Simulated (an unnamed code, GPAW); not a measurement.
# Cs/Ti(0001) in an electric field, part 2 of 3

Wanted: the out-of-plane polarisability of Cs/Ti(0001).

GPAW 26.7.0 and the unnamed code; unnamed-code plane waves; slab in vacuum with a dipole correction, relaxation; PAW set soft_1 (the session's first sound run).

So far: Starting point; Relaxation.

**2. Relaxation (continued)**

The electrostatic potential energy of an electron (with the applied field's), less the Fermi level, planar mean oscillates, so the rows of the table below give means over windows of 2 Å about each position, cut where the curve ends. Its maxima inside the range that stand out by 2 % of the span (Å: eV): 2.5: 4.42, 10.1: -0.228, 12.6: -0.445, 14.7: -1.17, 17.6: 2.86. Its minima: 9.0: -14.1, 11.3: -13.8, 13.7: -13.8, 15.9: -14.0, 19.5: -2.68.

Electrostatic potential energy of an electron (with the applied field's), less the Fermi level, planar mean against z; means over each step:

```csv
z (Å),"electrostatic potential energy of an electron (with the applied field's), less the Fermi level, planar mean (eV)"
0,3.91
2,4.42
4,4.42
6,4.27
8,-3.32
10,-6.26
12,-7.07
14,-8.26
16,-8.50
18,1.31
20,-1.24
22,1.39
24,1.59
26,1.60
28,1.79
```

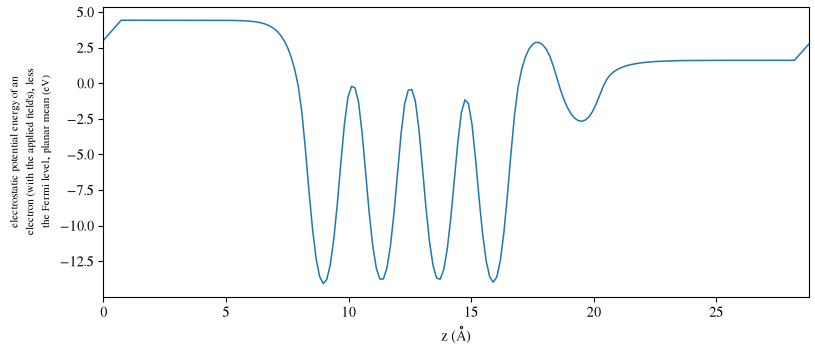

Electrostatic potential energy of an electron (with the applied field's), less the Fermi level, planar mean against z.

The valence density, planar mean oscillates, so the rows of the table below give means over windows of 2.39 Å about each position, cut where the curve ends. Its maxima inside the range that stand out by 2 % of the span (Å: e/Å³): 9.0: 1.53, 11.3: 1.51, 13.7: 1.52, 15.9: 1.53, 19.1: 0.147. Its minima: 10.1: 0.192, 12.6: 0.189, 14.7: 0.219, 17.9: 0.0387.

The valence density, planar mean by z; means over each step:

```csv
z (Å),"valence density, planar mean (e/Å³)"
3.58,2.3e-5
5.97,0.00469
8.36,0.589
10.75,0.676
13.14,0.677
15.53,0.684
17.92,0.0838
20.31,0.0740
22.70,8.7e-4
25.09,4.2e-5
```

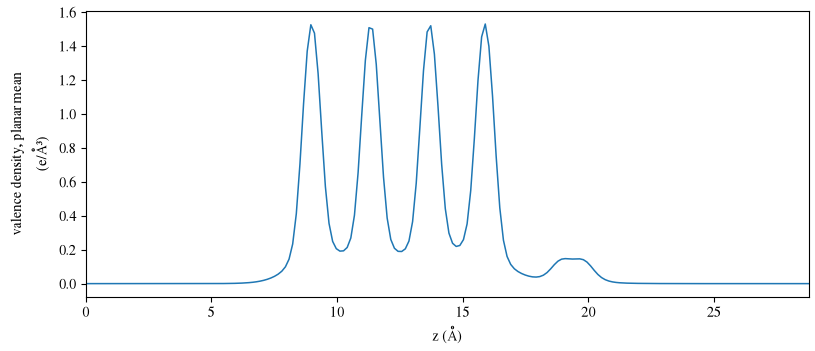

Valence density, planar mean against z.

The relaxation lowered the energy of the cell by 0.263 eV.

**3. Plane waves, PBE**

The work function is the vacuum plateau of the electrostatic potential less the Fermi level; a dipole layer lets the two faces have plateaus of their own.

This step: GPAW, PAW setups; slab in vacuum (GPAW 26.7.0).

Input file run.py:

```python
import json
import numpy as np
from ase import Atoms
from gpaw import GPAW, PW

slab = Atoms(
    ['Ti', 'Ti', 'Ti', 'Ti', 'Ti', 'Ti', 'Ti', 'Ti', 'Ti', 'Ti', 'Ti', 'Ti', 'Ti', 'Ti', 'Ti', 'Ti', 'Cs'],
    positions=[
        [2.95000, 1.70318, 9.00000],
        [0.00000, 0.00000, 11.34230],
        [2.95000, 1.70318, 13.68460],
        [0.00000, 0.00000, 15.92575],
        [4.42500, 4.25796, 9.00000],
        [1.47500, 2.55477, 11.34230],
        [4.42500, 4.25796, 13.68460],
        [1.48249, 2.55045, 15.87074],
        [5.90000, 1.70318, 9.00000],
        [2.95000, 0.00000, 11.34230],
        [5.90000, 1.70318, 13.68460],
        [2.95000, 0.00865, 15.87074],
        [7.37500, 4.25796, 9.00000],
        [4.42500, 2.55477, 11.34230],
        [7.37500, 4.25796, 13.68460],
        [4.41751, 2.55045, 15.87074],
        [2.95000, 1.70318, 19.35450]],
    cell=[[5.9, 0.0, 0.0], [2.95, 5.10955, 0.0], [0.0, 0.0, 28.91197]],
    pbc=[True, True, False])

slab.calc = GPAW(mode=PW(400), xc='PBE', kpts={'size': (6, 6, 1), 'gamma': True},
                 occupations={'name': 'fermi-dirac', 'width': 0.1}, nbands='160%',
                 convergence={'density': 1e-05}, maxiter=200,
                 poissonsolver={'dipolelayer': 'xy'},
                 symmetry={'tolerance': 1e-3}, txt='slab.txt')
result = {}
energy = slab.get_potential_energy()
fermi = slab.calc.get_fermi_level()
v = slab.calc.get_electrostatic_potential().mean((0, 1)) - fermi
n = slab.calc.get_pseudo_density().mean((0, 1))
L = slab.cell[2, 2]
z = np.arange(len(v)) * L / len(v)
low, high = slab.positions[:, 2].min(), slab.positions[:, 2].max()
below, above = np.interp([low - 6.8, high + 6.8], z, v)
slopes = [np.interp(x, z, np.gradient(v, z)) for x in (low - 6.8, high + 6.8)]
eps = np.array([[slab.calc.get_eigenvalues(k, s) for k in range(len(slab.calc.get_ibz_k_points()))]
                for s in range(slab.calc.get_number_of_spins())]) - fermi
top, bottom = eps[eps < 0].max(), eps[eps > 0].min()
dipole = slab.get_dipole_moment()[2]
print(f'energy {energy:.4f} eV, Fermi level {fermi:.4f} eV, dipole {dipole:.5f} e A')
print(f'potential 6.8 A off the faces, from the Fermi level: lower {below:.4f} eV, upper {above:.4f} eV')
print(f'slope of the potential there: lower {slopes[0]:.5f}, upper {slopes[1]:.5f} eV/A')
print(f'nearest levels on the mesh: {top:.4f} and {bottom:.4f} eV')
print('magnetic moment', round(slab.get_magnetic_moment(), 3))
result.update(energy=energy, fermi=fermi, dipole=dipole, below=below, above=above, slopes=slopes, edges=[top, bottom],
              z=z.tolist(), v=v.tolist(), n=n.tolist(), positions=slab.positions.tolist(),
              forces=slab.get_forces(apply_constraint=False).tolist(), moments=slab.get_magnetic_moments().tolist())
json.dump(result, open('result.json', 'w'))
```

Command:

```
OMP_NUM_THREADS=1 OPENBLAS_NUM_THREADS=1 python run.py
```

Numbers of over 12 decimals in the logs are rounded to 6 here.

What it wrote:

```text
energy -100.0592 eV, Fermi level 1.3373 eV, dipole 0.46908 e A
potential 6.8 A off the faces, from the Fermi level: lower 4.4218 eV, upper 1.6027 eV
slope of the potential there: lower -0.00010, upper 0.00084 eV/A
nearest levels on the mesh: -0.0300 and 0.0003 eV
magnetic moment 0.0
```

This step gave:

```yaml
dipole_along_the_normal: 0.4691 e·Å
levels_nearest_the_fermi_level_on_the_mesh: -0.02997, 3.49e-4 eV from the Fermi level
upper_work_function: 1.603 eV
lower_work_function: 4.422 eV
```

The electrostatic potential energy of an electron (without an applied field's), less the Fermi level, planar mean oscillates, so the rows of the table below give means over windows of 2.5 Å about each position, cut where the curve ends. Its maxima inside the range that stand out by 2 % of the span (Å: eV): 0.5: 4.42, 10.2: -0.195, 12.5: -0.397, 14.8: -1.15, 17.7: 2.87. Its minima: 9.0: -19.7, 11.4: -19.5, 13.7: -19.4, 15.8: -19.5, 19.4: -9.60.

The electrostatic potential energy of an electron (without an applied field's), less the Fermi level, planar mean by z; means over each step:

```csv
z (Å),"electrostatic potential energy of an electron (without an applied field's), less the Fermi level, planar mean (eV)"
0.0,4.21
2.5,4.42
5.0,4.40
7.5,-0.0627
10.0,-8.85
12.5,-9.02
15.0,-9.87
17.5,-0.288
20.0,-3.18
22.5,1.47
25.0,1.60
27.5,1.64
```

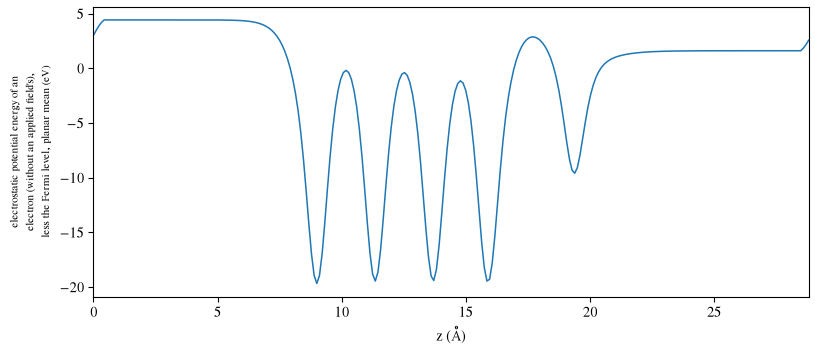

Electrostatic potential energy of an electron (without an applied field's), less the Fermi level, planar mean against z.

The pseudo valence density, planar mean oscillates, so the rows of the table below give means over windows of 2.36 Å about each position, cut where the curve ends. Its maxima inside the range that stand out by 2 % of the span (Å: e/Å³): 9.0: 1.62, 11.4: 1.62, 13.7: 1.62, 15.8: 1.61, 18.8: 0.157, 19.7: 0.156. Its minima: 10.3: 0.195, 12.4: 0.191, 14.8: 0.219, 18.0: 0.0394, 19.3: 0.106.

Pseudo valence density, planar mean against z; means over each step:

```csv
z (Å),"pseudo valence density, planar mean (e/Å³)"
3.54,2.1e-5
5.90,0.00397
8.26,0.563
10.62,0.681
12.98,0.680
15.34,0.710
17.70,0.0987
20.06,0.0869
22.42,0.00134
24.78,6.5e-5
```

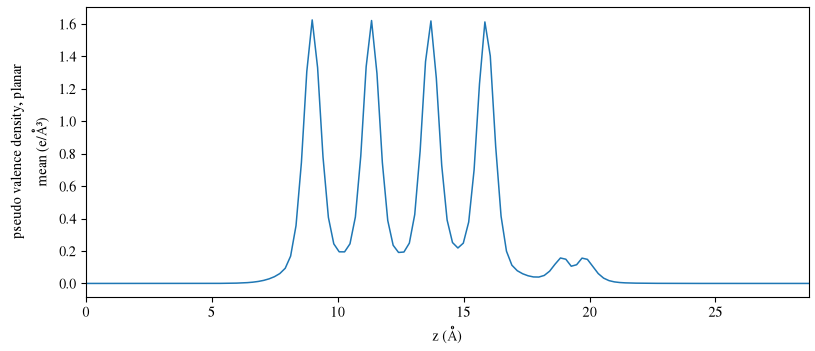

Pseudo valence density, planar mean against z.

Force by atom:

```csv
atom,x (eV/Å),y (eV/Å),z (eV/Å),size
Ti1,0.000,0.000,0.546,0.546
Ti2,0.000,0.000,-0.691,0.691
Ti3,0.000,0.000,-0.002,0.002
Ti4,0.000,0.000,0.014,0.014
Ti5,0.001,0.000,0.543,0.543
Ti6,-0.009,0.005,-0.713,0.713
Ti7,-0.062,0.036,0.191,0.204
Ti8,-0.002,0.001,0.025,0.026
Ti9,0.000,0.001,0.543,0.543
Ti10,0.000,-0.011,-0.713,0.713
Ti11,0.000,-0.071,0.191,0.204
Ti12,0.000,-0.002,0.025,0.026
Ti13,-0.001,0.000,0.543,0.543
Ti14,0.009,0.005,-0.713,0.713
Ti15,0.062,0.036,0.191,0.204
Ti16,0.002,0.001,0.025,0.026
Cs17,0.000,0.000,0.003,0.003
```

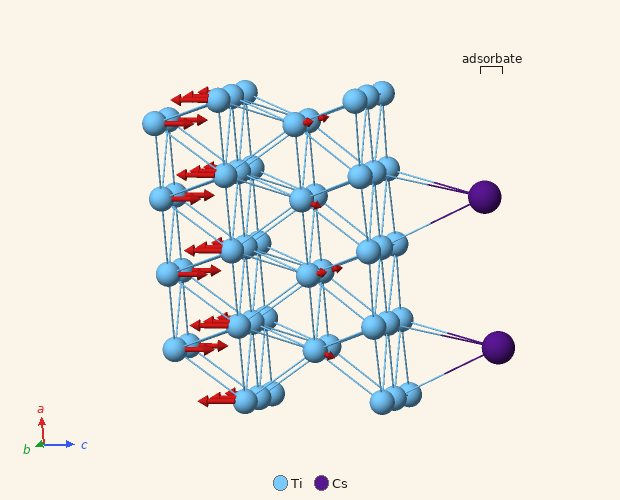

Force as arrows, the longest 0.713 eV/Å. 2×1×1 cells are drawn. Some periodic images of atoms are drawn too.

The potential is flat to 8.4e-4 eV/Å where it is read, so the vacuum is wide enough. The geometry is the other program's minimum; here the largest force on a free atom is 0.026 eV/Å.

**4. In a field**

A uniform field along the normal polarises the slab; the atoms stay fixed, so this is the electronic response alone.

run.py, as its differences from that of step 3:

```diff
@@ -4,2 +4,3 @@
 from gpaw import GPAW, PW
+from gpaw.external import ConstantElectricField
 
@@ -32,2 +33,3 @@
                  poissonsolver={'dipolelayer': 'xy'},
+                 external=ConstantElectricField(-0.2, [0, 0, 1]),
                  symmetry={'tolerance': 1e-3}, txt='slab.txt')
```

What it wrote:

```text
energy -100.0153 eV, Fermi level 1.2787 eV, dipole -0.08987 e A
potential 6.8 A off the faces, from the Fermi level: lower 2.8774 eV, upper 3.4095 eV
slope of the potential there: lower -0.00024, upper 0.00976 eV/A
nearest levels on the mesh: -0.0296 and 0.0003 eV
magnetic moment 0.0
```

This step gave:

```
dipole along the normal                                         : -0.08987 e·Å
levels nearest the Fermi level on the mesh                      : -0.02959, 3.10e-4 eV from the Fermi level
potential below the slab, the applied field's own ramp left out : 2.877 eV from the Fermi level
potential above the slab, the applied field's own ramp left out : 3.409 eV from the Fermi level
```

The electrostatic potential energy of an electron (without an applied field's), less the Fermi level, planar mean oscillates, so the rows of the table below give means over windows of 2.36 Å about each position, cut where the curve ends. Its maxima inside the range that stand out by 2 % of the span (Å: eV): 10.2: -1.05, 12.5: -0.782, 14.8: -1.08, 17.8: 3.51. Its minima: 9.0: -20.8, 11.4: -20.1, 13.7: -19.6, 15.8: -19.2, 19.4: -8.59.

Electrostatic potential energy of an electron (without an applied field's), less the Fermi level, planar mean against z; means over each step:

```csv
z (Å),"electrostatic potential energy of an electron (without an applied field's), less the Fermi level, planar mean (eV)"
1.18,2.90
3.54,2.88
5.90,2.75
8.26,-7.68
10.62,-9.02
12.98,-8.63
15.34,-8.77
17.70,1.25
20.06,-2.04
22.42,3.07
24.78,3.38
27.14,3.41
```

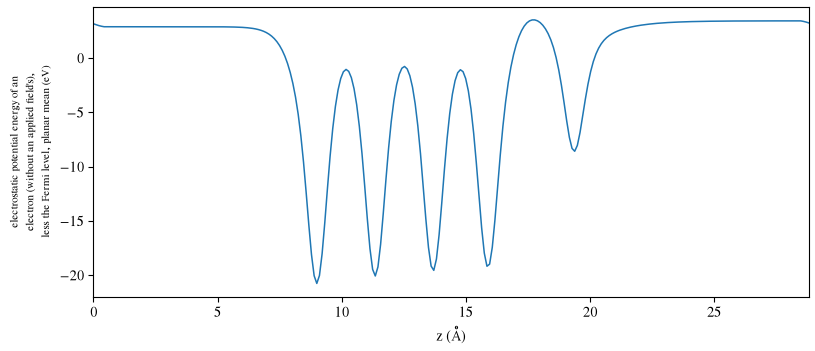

Electrostatic potential energy of an electron (without an applied field's), less the Fermi level, planar mean, plotted against z.

Force by atom:

```csv
atom,x (eV/Å),y (eV/Å),z (eV/Å),size
Ti1,0.000,0.000,0.546,0.546
Ti2,0.000,0.000,-0.689,0.689
Ti3,0.000,0.000,0.003,0.003
Ti4,0.000,0.000,0.011,0.011
Ti5,0.001,-0.001,0.543,0.543
Ti6,-0.010,0.006,-0.711,0.711
Ti7,-0.062,0.036,0.193,0.206
Ti8,-0.004,0.002,0.022,0.023
Ti9,0.000,0.001,0.543,0.543
Ti10,0.000,-0.011,-0.711,0.711
Ti11,0.000,-0.072,0.193,0.206
Ti12,0.000,-0.005,0.022,0.023
Ti13,-0.001,-0.001,0.543,0.543
Ti14,0.010,0.006,-0.711,0.711
Ti15,0.062,0.036,0.193,0.206
Ti16,0.004,0.002,0.022,0.023
Cs17,0.000,0.000,0.015,0.015
```

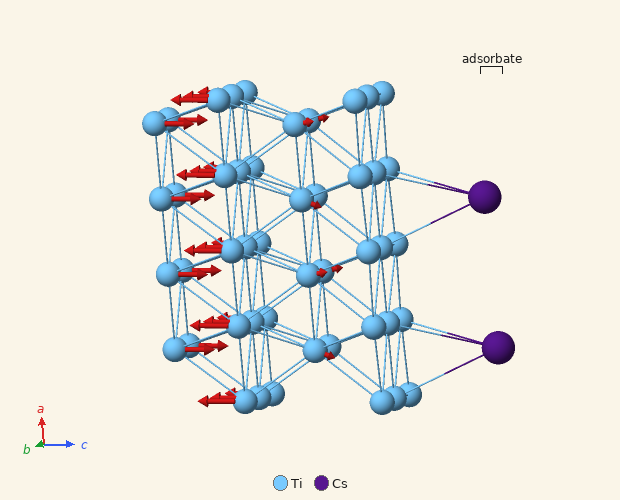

Force as arrows, the longest 0.711 eV/Å. 2×1×1 cells are drawn. Some periodic images of atoms are drawn too.

The dipole is now -0.0899 e Å, against 0.47 in the run without a field.

**5. Field on**

run.py, as its differences from that of step 4:

```diff
@@ -33,3 +33,3 @@
                  poissonsolver={'dipolelayer': 'xy'},
-                 external=ConstantElectricField(-0.2, [0, 0, 1]),
+                 external=ConstantElectricField(-0.1, [0, 0, 1]),
                  symmetry={'tolerance': 1e-3}, txt='slab.txt')
```

What it wrote:

```text
energy -100.0236 eV, Fermi level 1.3204 eV, dipole 0.19918 e A
potential 6.8 A off the faces, from the Fermi level: lower 3.6479 eV, upper 2.4508 eV
slope of the potential there: lower -0.00012, upper 0.00280 eV/A
nearest levels on the mesh: -0.0299 and 0.0002 eV
magnetic moment 0.0
```

Numbers from this step:

| Property | Result |
| --- | --- |
| dipole along the normal | 0.1992 e·Å |
| levels nearest the Fermi level on the mesh | -0.02985, 2.03e-4 eV from the Fermi level |
| potential below the slab, the applied field's own ramp left out | 3.648 eV from the Fermi level |
| potential above the slab, the applied field's own ramp left out | 2.451 eV from the Fermi level |

The electrostatic potential energy of an electron (without an applied field's), less the Fermi level, planar mean oscillates, so the rows of the table below give means over windows of 2.36 Å about each position, cut where the curve ends. Its maxima inside the range that stand out by 2 % of the span (Å: eV): 0.5: 3.65, 10.2: -0.624, 12.5: -0.589, 14.8: -1.12, 17.7: 3.19. Its minima: 9.0: -20.2, 11.4: -19.8, 13.7: -19.5, 15.8: -19.3, 19.4: -9.10.

The electrostatic potential energy of an electron (without an applied field's), less the Fermi level, planar mean by z; means over each step:

```csv
z (Å),"electrostatic potential energy of an electron (without an applied field's), less the Fermi level, planar mean (eV)"
1.18,3.60
3.54,3.65
5.90,3.51
8.26,-7.05
10.62,-8.63
12.98,-8.48
15.34,-8.86
17.70,0.927
20.06,-2.63
22.42,2.24
24.78,2.44
27.14,2.45
```

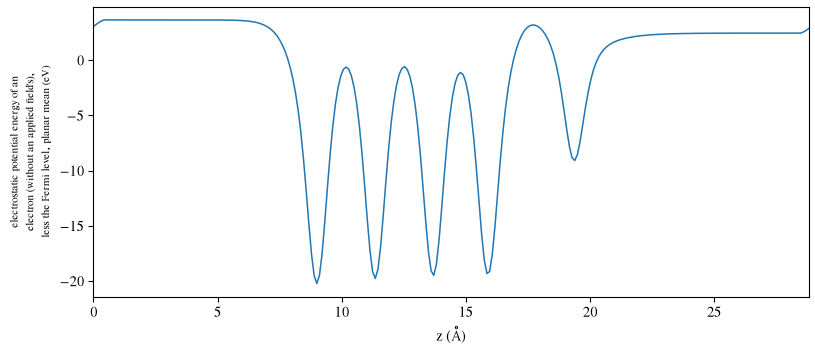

Electrostatic potential energy of an electron (without an applied field's), less the Fermi level, planar mean, plotted against z.

Force by atom:

```csv
atom,x (eV/Å),y (eV/Å),z (eV/Å),size
Ti1,0.000,0.000,0.546,0.546
Ti2,0.000,0.000,-0.690,0.690
Ti3,0.000,0.000,0.001,0.001
Ti4,0.000,0.000,0.011,0.011
Ti5,0.001,-0.001,0.543,0.543
Ti6,-0.010,0.006,-0.712,0.712
Ti7,-0.062,0.036,0.192,0.205
Ti8,-0.003,0.002,0.022,0.022
Ti9,0.000,0.001,0.543,0.543
Ti10,0.000,-0.011,-0.712,0.712
Ti11,0.000,-0.071,0.192,0.205
Ti12,0.000,-0.003,0.022,0.022
Ti13,-0.001,-0.001,0.543,0.543
Ti14,0.010,0.006,-0.712,0.712
Ti15,0.062,0.036,0.192,0.205
Ti16,0.003,0.002,0.022,0.022
Cs17,0.000,0.000,0.002,0.002
```

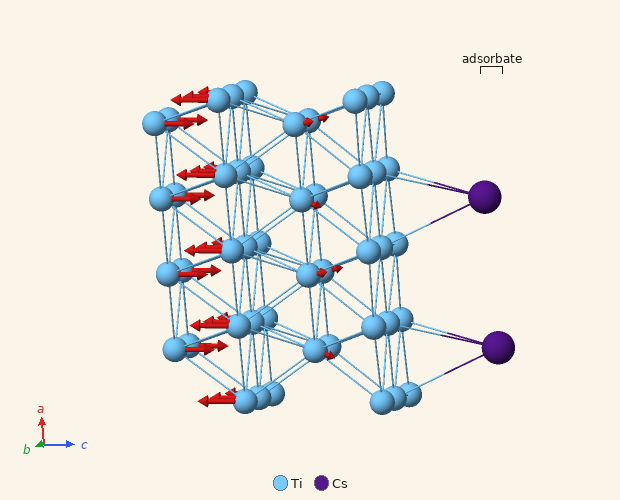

Force as arrows, the longest 0.712 eV/Å. 2×1×1 cells are drawn. Some periodic images of atoms are drawn too.

The dipole is now 0.199 e Å, against 0.47 in the run without a field.

**6. Field on**

run.py, as its differences from that of step 5:

```diff
@@ -33,3 +33,3 @@
                  poissonsolver={'dipolelayer': 'xy'},
-                 external=ConstantElectricField(-0.1, [0, 0, 1]),
+                 external=ConstantElectricField(-0.05, [0, 0, 1]),
                  symmetry={'tolerance': 1e-3}, txt='slab.txt')
```

What it wrote:

```text
energy -100.0381 eV, Fermi level 1.3316 eV, dipole 0.33642 e A
potential 6.8 A off the faces, from the Fermi level: lower 4.0343 eV, upper 2.0145 eV
slope of the potential there: lower -0.00011, upper 0.00144 eV/A
nearest levels on the mesh: -0.0299 and 0.0002 eV
magnetic moment 0.0
```

**7. Field on**

run.py, as its differences from that of step 6:

```diff
@@ -33,3 +33,3 @@
                  poissonsolver={'dipolelayer': 'xy'},
-                 external=ConstantElectricField(-0.05, [0, 0, 1]),
+                 external=ConstantElectricField(0.05, [0, 0, 1]),
                  symmetry={'tolerance': 1e-3}, txt='slab.txt')
```

What it wrote:

```text
energy -100.0869 eV, Fermi level 1.3386 eV, dipole 0.60031 e A
potential 6.8 A off the faces, from the Fermi level: lower 4.8102 eV, upper 1.2071 eV
slope of the potential there: lower -0.00011, upper 0.00046 eV/A
nearest levels on the mesh: -0.0300 and 0.0005 eV
magnetic moment 0.0
```

(Continued in part 3 of 3.)

[Logs are printed without paths, hosts, clocks, repeated set-up lines and the standing remarks that a program may print on its own settings, such as how far it seeks lower states.]

[Hosts, paths, dates, database ids (printed as entryN), source tags and the programs' standing remarks are cut or masked in the printed files.]
